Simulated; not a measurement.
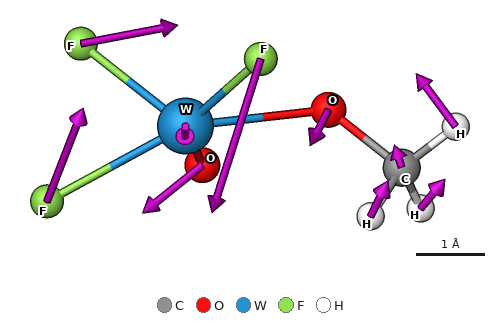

A relaxation of CH$_{3}$F$_{3}$O$_{2}$W (coarse preliminary run). The starting structure is drawn; purple arrows show the displacements, at their true length. The two geometries are superimposed by the best rigid fit.

A ball-and-stick model, seen from a free direction.

The start comes from a force field.

The calculation used RKS PBE-D4/def2-SVP. (force threshold 0.03 eV/Å; at most 200 steps)

### What happened in the run?

The atom that moves furthest after the best rigid fit is an F atom (2.44 Å). Largest moves by element: F 2.44 Å, O 1.17 Å, H 1.00 Å, W 0.65 Å, C 0.37 Å. Near-neighbour distances that change, for instance: F–W 2.368 → 1.882 Å, O–W 2.109 → 1.703 Å, O–W 2.234 → 1.871 Å, F–W 2.236 → 1.882 Å. Among the angles between lasting bonds that change: F–W–F 146.6° → 83.1°, O–W–O 67.5° → 103.2°, F–W–F 116.1° → 146.7°. Among other motions, groups turn about C–O by about 45°. Over 27 geometry steps the energy falls by 1041.3 kJ/mol. The largest force component goes from 9.4 to 0.022 eV/Å.

The run behind this (10 atoms in its input) took 61 s of wall time on 4 threads of Arm Neoverse V1. The command was `dft run in.yaml --threads 4 --pin off --events-out ev --progress --plain --max-ram 11315MiB`. The host was shared with other jobs. The program was a development build.
